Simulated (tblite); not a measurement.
**Geometry relaxation of C4H13BSSi (part 1 of 2)**

- system: C4H13BSSi
- method: GFN2-xTB geometry optimisation, gas phase (tblite 0.8.0)

It belongs to a series of runs on one base structure; here: H on B replaced by isopropenyl.

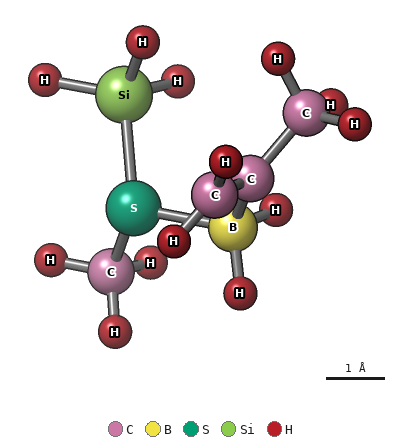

Figure 1. The structure as given in the input (ball-and-stick view, seen at a tilt).

Results in brief:

| quantity | value |
| --- | --- |
| outcome | converged |
| total energy | −581.9250 eV |
| hardware | 1 CPU thread, shared host |
| wall time | 1.1 s |
| peak memory | 0.18 GiB |

Input file:
```
{"job": {"kind": "relax", "xc": "GFN2-xTB", "basis": "xTB"}, "charge": 0, "multiplicity": 1}
C     -1.630500     1.901100    -0.310200
C     -1.512600     0.574400    -0.323500
C     -2.487000    -0.280400     0.444900
B     -0.317900    -0.101100    -1.128700
S      1.307100     0.281200    -0.300200
C      2.639800    -0.304100    -1.325000
Si     1.395100    -0.647100     1.579600
H     -2.442900     2.383800     0.240600
H     -0.937200     2.537000    -0.846700
H     -2.485400    -0.000500     1.521200
H     -2.260500    -1.360000     0.358400
H     -3.521300    -0.114900     0.039600
H     -0.454900    -1.291000    -1.144700
H     -0.304500     0.296000    -2.243700
H      2.554900    -1.393100    -1.452800
H      3.609300    -0.064800    -0.821400
H      2.603600     0.196000    -2.310400
H      0.291000    -0.159200     2.420500
H      1.261200    -2.101300     1.417900
H      2.687300    -0.341100     2.228700
```

The first line tells a small driver script what to run in tblite; the rest is the geometry in Å.

Command:
```bash
OMP_NUM_THREADS=1 python <driver script> task.json out
```

The program's output:
```
step      E/eV     max force
  0    -581.35447    2.274
  1    -581.58651    1.449
  2    -581.71072    0.634
  3    -581.74146    0.588
  4    -581.76360    0.345
  5    -581.77442    0.223
  6    -581.78226    0.249
  7    -581.78889    0.217
  8    -581.79648    0.198
  9    -581.80391    0.190
 10    -581.80981    0.167
 11    -581.81396    0.126
 12    -581.81751    0.162
 13    -581.82088    0.169
 14    -581.82426    0.157
 15    -581.82764    0.146
 16    -581.83085    0.163
 17    -581.83374    0.138
 18    -581.83617    0.112
 19    -581.83811    0.090
 20    -581.83977    0.107
 21    -581.84131    0.094
 22    -581.84261    0.068
 23    -581.84374    0.085
 24    -581.84487    0.078
 25    -581.84612    0.094
 26    -581.84747    0.083
 27    -581.84869    0.079
 28    -581.84955    0.065
 29    -581.85009    0.052
 30    -581.85045    0.045
 31    -581.85073    0.046
 32    -581.85099    0.053
 33    -581.85125    0.037
 34    -581.85148    0.038
 35    -581.85168    0.044
 36    -581.85188    0.038
 37    -581.85207    0.034
 38    -581.85225    0.028
 39    -581.85241    0.027
 40    -581.85257    0.034
 41    -581.85275    0.039
 42    -581.85300    0.034
 43    -581.85332    0.050
 44    -581.85373    0.055
 45    -581.85419    0.055
 46    -581.85462    0.049
 47    -581.85499    0.046
 48    -581.85533    0.040
 49    -581.85572    0.052
 50    -581.85624    0.053
 51    -581.85690    0.055
 52    -581.85770    0.060
 53    -581.85856    0.084
 54    -581.85943    0.104
 55    -581.86028    0.085
 56    -581.86112    0.073
 57    -581.86189    0.091
 58    -581.86237    0.154
 59    -581.86372    0.129
 60    -581.86557    0.108
 61    -581.86740    0.118
 62    -581.86980    0.149
 63    -581.87257    0.125
 64    -581.87509    0.238
 65    -581.87831    0.145
 66    -581.88109    0.117
 67    -581.88408    0.117
 68    -581.88651    0.118
 69    -581.89027    0.134
 70    -581.89255    0.115
 71    -581.89125    0.346
 72    -581.89538    0.115
 73    -581.89671    0.101
 74    -581.90305    0.251
 75    -581.90566    0.097
 76    -581.90747    0.081
 77    -581.90895    0.131
 78    -581.90983    0.049
 79    -581.91030    0.045
 80    -581.91185    0.048
 81    -581.91218    0.047
 82    -581.91279    0.057
 83    -581.91327    0.059
 84    -581.91371    0.041
 85    -581.91398    0.033
 86    -581.91420    0.038
 87    -581.91443    0.038
 88    -581.91472    0.041
 89    -581.91508    0.046
 90    -581.91546    0.042
 91    -581.91581    0.047
 92    -581.91612    0.048
 93    -581.91642    0.038
 94    -581.91673    0.035
 95    -581.91702    0.040
 96    -581.91731    0.035
 97    -581.91763    0.038
 98    -581.91800    0.033
 99    -581.91833    0.041
100    -581.91859    0.046
101    -581.91887    0.046
102    -581.91924    0.048
103    -581.91966    0.046
104    -581.92012    0.046
105    -581.92059    0.055
106    -581.92111    0.049
107    -581.92170    0.074
108    -581.92222    0.039
109    -581.92253    0.042
110    -581.92266    0.044
111    -581.92275    0.049
112    -581.92292    0.027
113    -581.92308    0.022
114    -581.92320    0.025
115    -581.92329    0.016
116    -581.92336    0.019
117    -581.92346    0.024
118    -581.92357    0.029
119    -581.92369    0.026
120    -581.92379    0.021
121    -581.92388    0.020
122    -581.92396    0.016
123    -581.92401    0.020
124    -581.92406    0.016
125    -581.92411    0.021
126    -581.92420    0.024
127    -581.92431    0.019
128    -581.92444    0.019
129    -581.92453    0.022
130    -581.92461    0.023
131    -581.92467    0.028
132    -581.92476    0.027
133    -581.92484    0.019
134    -581.92491    0.018
135    -581.92495    0.016
136    -581.92499    0.012
137    -581.92502    0.010
138    -581.92505    0.008
```

Trajectory as extended XYZ (Å, eV, eV/Å), 11 of the 139 frames kept, from step=0 to step=138:
```
20
Properties=species:S:1:pos:R:3:forces:R:3 step=0 energy=-581.35447
C    -1.6305    1.9011   -0.3102   -0.4040  -0.1320   0.3280
C    -1.5126    0.5744   -0.3235    0.2640   0.4940   0.3120
C    -2.4870   -0.2804    0.4449   -0.7420  -0.0590   0.1360
B    -0.3179   -0.1011   -1.1287   -1.4660  -1.2100  -0.9690
S     1.3071    0.2812   -0.3002    0.1840   2.2580  -0.1950
C     2.6398   -0.3041   -1.3250    1.3880  -0.6570  -0.2980
Si    1.3951   -0.6471    1.5796    0.0080  -1.1110   1.7250
H    -2.4429    2.3838    0.2406    0.3120   0.0380  -0.2540
H    -0.9372    2.5370   -0.8467   -0.2020  -0.0740   0.1510
H    -2.4854   -0.0005    1.5212   -0.1040  -0.1960  -0.6170
H    -2.2605   -1.3600    0.3584   -0.0820   0.6360   0.0390
H    -3.5213   -0.1149    0.0396    0.8160  -0.1770   0.4580
H    -0.4549   -1.2910   -1.1447    0.2780  -0.1900   0.0590
H    -0.3045    0.2960   -2.2437    0.4270   0.2490  -0.1440
H     2.5549   -1.3931   -1.4528    0.0930   0.3680  -0.1050
H     3.6093   -0.0648   -0.8214   -0.7410  -0.1940  -0.4640
H     2.6036    0.1960   -2.3104   -0.1190  -0.2530   0.6390
H     0.2910   -0.1592    2.4205    0.2370   0.0660  -0.3950
H     1.2612   -2.1013    1.4179    0.0790   0.1130  -0.0370
H     2.6873   -0.3411    2.2287   -0.2280   0.0290  -0.3680
20
Properties=species:S:1:pos:R:3:forces:R:3 step=14 energy=-581.82426
C    -1.6534    1.8906   -0.2959    0.0350  -0.0170   0.0560
C    -1.5372    0.5671   -0.3412   -0.0570   0.0000  -0.0620
C    -2.5168   -0.2697    0.4496   -0.0290  -0.0510   0.0590
B    -0.3972   -0.1465   -1.2009    0.0990  -0.0700  -0.0290
S     1.3420    0.4614   -0.2684    0.0510   0.0440   0.0360
C     2.6576   -0.3105   -1.2765   -0.0180  -0.0030   0.0030
Si    1.3922   -0.6875    1.5967    0.0000   0.0240  -0.0350
H    -2.4065    2.3948    0.2939   -0.0360  -0.0070   0.0010
H    -0.9811    2.5342   -0.8387    0.0130   0.0090  -0.0230
H    -2.5160    0.0116    1.5028    0.0250   0.0480   0.0460
H    -2.2774   -1.3273    0.3817    0.0170  -0.0380  -0.0260
H    -3.5361   -0.1321    0.0859    0.0580   0.0270  -0.0660
H    -0.3316   -1.3319   -1.1336   -0.0140  -0.0240   0.0840
H    -0.2246    0.2724   -2.2952   -0.0330   0.0720  -0.0060
H     2.4779   -1.3783   -1.3748   -0.0050   0.0910  -0.0120
H     3.6339   -0.1184   -0.8342   -0.1550  -0.0180   0.0170
H     2.5899    0.1742   -2.2481    0.0450  -0.1110   0.0420
H     0.2900   -0.1148    2.3491    0.0150  -0.0290  -0.0080
H     1.2879   -2.1215    1.3373   -0.0120   0.0760  -0.0610
H     2.7015   -0.3570    2.1548    0.0000  -0.0240  -0.0170
20
Properties=species:S:1:pos:R:3:forces:R:3 step=28 energy=-581.84955
C    -1.6502    1.8825   -0.2852    0.0130  -0.0180   0.0190
C    -1.5255    0.5600   -0.3365    0.0080  -0.0150  -0.0010
C    -2.5044   -0.2802    0.4534    0.0110   0.0070  -0.0140
B    -0.3674   -0.1437   -1.1852   -0.0120   0.0190   0.0070
S     1.3424    0.5488   -0.2859   -0.0150   0.0050   0.0630
C     2.6239   -0.3172   -1.2454    0.0210   0.0020   0.0070
Si    1.3892   -0.6463    1.5504   -0.0120   0.0140  -0.0440
H    -2.4155    2.3721    0.3036    0.0230   0.0140  -0.0330
H    -0.9832    2.5324   -0.8304   -0.0360  -0.0010   0.0270
H    -2.5239    0.0178    1.5035    0.0010   0.0070  -0.0260
H    -2.2562   -1.3377    0.3976   -0.0100   0.0170  -0.0080
H    -3.5099   -0.1408    0.0552    0.0030  -0.0530   0.0150
H    -0.2668   -1.3266   -1.0717   -0.0160   0.0420   0.0200
H    -0.2301    0.2561   -2.2935   -0.0160  -0.0080   0.0130
H     2.3830   -1.3729   -1.3092    0.0050  -0.0120  -0.0330
H     3.5865   -0.1635   -0.7709    0.0440  -0.0250   0.0110
H     2.6232    0.1238   -2.2365   -0.0010  -0.0160  -0.0190
H     0.2984   -0.1230    2.3492   -0.0030   0.0160   0.0070
H     1.2676   -2.0496    1.1744   -0.0100  -0.0070  -0.0040
H     2.7135   -0.3811    2.1073    0.0000   0.0140  -0.0060
20
Properties=species:S:1:pos:R:3:forces:R:3 step=41 energy=-581.85275
C    -1.6567    1.8876   -0.2767    0.0100   0.0010   0.0080
C    -1.5290    0.5661   -0.3326    0.0110  -0.0020   0.0230
C    -2.5016   -0.2869    0.4493   -0.0020  -0.0080   0.0080
B    -0.3672   -0.1327   -1.1760    0.0030   0.0160   0.0060
S     1.3554    0.5590   -0.2897    0.0040   0.0060  -0.0380
C     2.6316   -0.3271   -1.2461   -0.0080   0.0100   0.0110
Si    1.3814   -0.6382    1.5392    0.0080  -0.0090   0.0260
H    -2.4261    2.3819    0.3016   -0.0010  -0.0130   0.0010
H    -0.9845    2.5376   -0.8134   -0.0110   0.0200  -0.0040
H    -2.5331    0.0155    1.4967   -0.0150   0.0140   0.0090
H    -2.2322   -1.3388    0.4007    0.0090  -0.0150  -0.0010
H    -3.5082   -0.1778    0.0462   -0.0040   0.0000  -0.0130
H    -0.2661   -1.3118   -1.0439    0.0010  -0.0080  -0.0200
H    -0.2403    0.2557   -2.2880    0.0080  -0.0090  -0.0090
H     2.3729   -1.3787   -1.3195   -0.0080   0.0140  -0.0200
H     3.5958   -0.1968   -0.7657    0.0020  -0.0090   0.0140
H     2.6461    0.1189   -2.2352   -0.0040  -0.0140   0.0010
H     0.3006   -0.1090    2.3493    0.0010   0.0090  -0.0170
H     1.2481   -2.0387    1.1545   -0.0020   0.0070   0.0140
H     2.7078   -0.3753    2.0935   -0.0020  -0.0100   0.0020
20
Properties=species:S:1:pos:R:3:forces:R:3 step=55 energy=-581.86028
C    -1.6797    1.8948   -0.2129    0.0080   0.0120   0.0100
C    -1.5044    0.5799   -0.2937   -0.0140   0.0050  -0.0090
C    -2.4716   -0.3144    0.4479   -0.0070  -0.0020   0.0000
B    -0.3514   -0.0977   -1.1660    0.0120  -0.0120  -0.0200
S     1.4049    0.5767   -0.3376   -0.0590   0.0120   0.0600
C     2.6452   -0.3778   -1.2678    0.0040  -0.0030  -0.0090
Si    1.3660   -0.5852    1.5188   -0.0110   0.0280  -0.0330
H    -2.4741    2.3428    0.3693   -0.0030  -0.0150   0.0360
H    -1.0442    2.5941   -0.7316    0.0550  -0.0410  -0.0200
H    -2.6503    0.0427    1.4626   -0.0330   0.0260  -0.0150
H    -2.1129   -1.3400    0.4976    0.0230   0.0100   0.0040
H    -3.4264   -0.3207   -0.0788   -0.0170  -0.0330   0.0300
H    -0.2471   -1.2790   -1.0371    0.0080   0.0130  -0.0360
H    -0.2670    0.2830   -2.2837    0.0220   0.0180  -0.0180
H     2.2816   -1.3883   -1.4208    0.0010  -0.0160  -0.0260
H     3.5839   -0.3800   -0.7237    0.0030   0.0000   0.0110
H     2.7712    0.1193   -2.2236    0.0020  -0.0180  -0.0240
H     0.2993    0.0424    2.2729    0.0060  -0.0080   0.0440
H     1.1676   -1.9896    1.1825   -0.0150  -0.0020  -0.0040
H     2.7044   -0.3922    2.0698    0.0150   0.0260   0.0200
```

Hardware: one thread of Arm Neoverse V1. The machine was shared with other jobs.
